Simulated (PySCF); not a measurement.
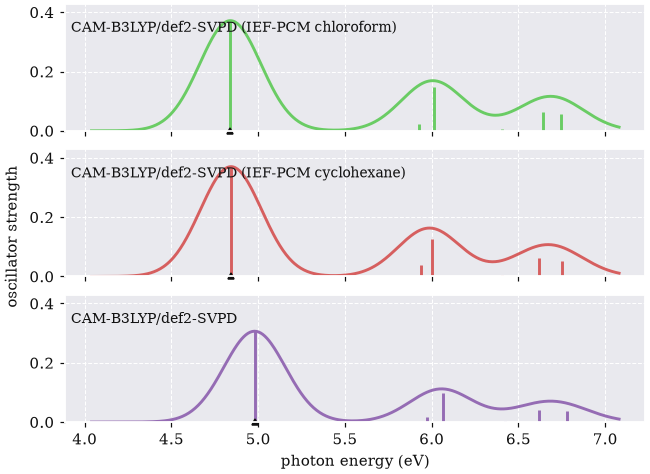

Vertical TDDFT spectra of CH₇B₂OP, SMILES BPBOC at one geometry and several levels (PySCF 2.14.0, at a PBE0-D3(BJ)/def2-SVP geometry (no frequency check)); sticks with Gaussians of 1/e half-width 0.25 eV, the triangle marks S1, which has the same leading orbital pair at all these levels. Only the lowest states were computed, so the high end is incomplete.

> Order the levels by their S1 energy.

From lowest to highest: CAM-B3LYP/def2-SVPD (IEF-PCM chloroform) 4.84 eV, CAM-B3LYP/def2-SVPD (IEF-PCM cyclohexane) 4.84 eV, CAM-B3LYP/def2-SVPD 4.98 eV; a spread of 0.14 eV.

Caveats, for all or some of the runs: core orbitals are frozen in the response; one conformer of a flexible molecule.

Run times: 3 timed runs behind this (TDDFT CAM-B3LYP/def2-SVPD; inputs of 12 atoms) needed 17 to 22 s of wall time each, on one thread of Intel Xeon Platinum 8259CL. The hosts were shared with other jobs.
